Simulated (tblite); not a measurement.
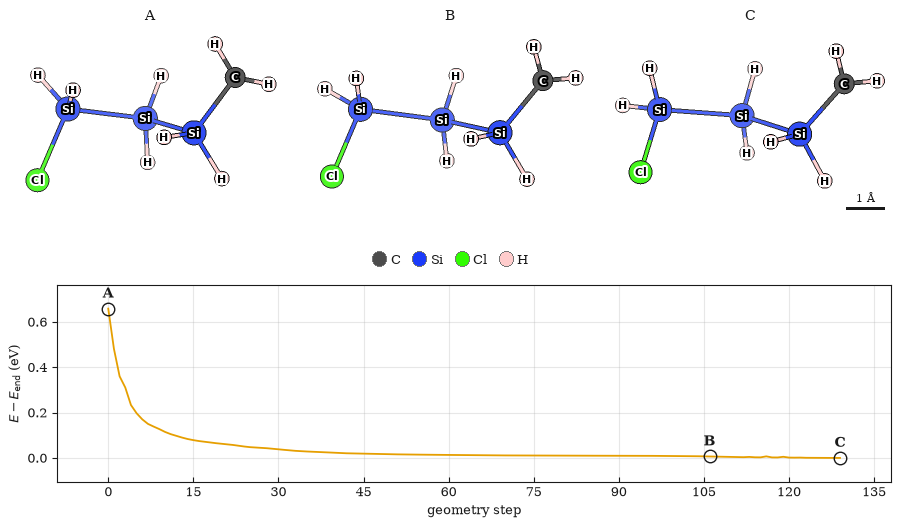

Frames of a relaxation of CH$_{8}$ClSi$_{3}$ (multiplicity 2), marked on the history of the run. A ball-and-stick model, seen at a tilt.

Theory: GFN2-xTB geometry optimisation, gas phase (tblite 0.8.0). 

### What happens along the run?

An H atom moves most after the best rigid fit: 1.08 Å. Largest moves by element: H 1.08 Å, Cl 0.78 Å, C 0.31 Å, Si 0.27 Å. Near-neighbour distances that change, for instance: Si–Si 2.233 → 2.368 Å, Si–Si 2.247 → 2.318 Å, Cl–Si 2.088 → 2.034 Å, C–Si 1.870 → 1.818 Å. Bond angles that change, for instance: Si–C–H 106.9° → 122.5°, Si–C–H 108.1° → 122.3°, Si–Si–Si 106.0° → 115.7°. Among other motions, groups turn about Si–Si by about 40°. Over 129 geometry steps the energy falls by 0.658 eV. The run took 0.91 s on 1 thread of Arm Neoverse V2, with other jobs on the host. From step 0 to 106: an H atom moves most (0.95 Å), energy −0.652 eV. From step 106 to 129: the Cl atom moves most (0.53 Å), energy −0.006 eV.
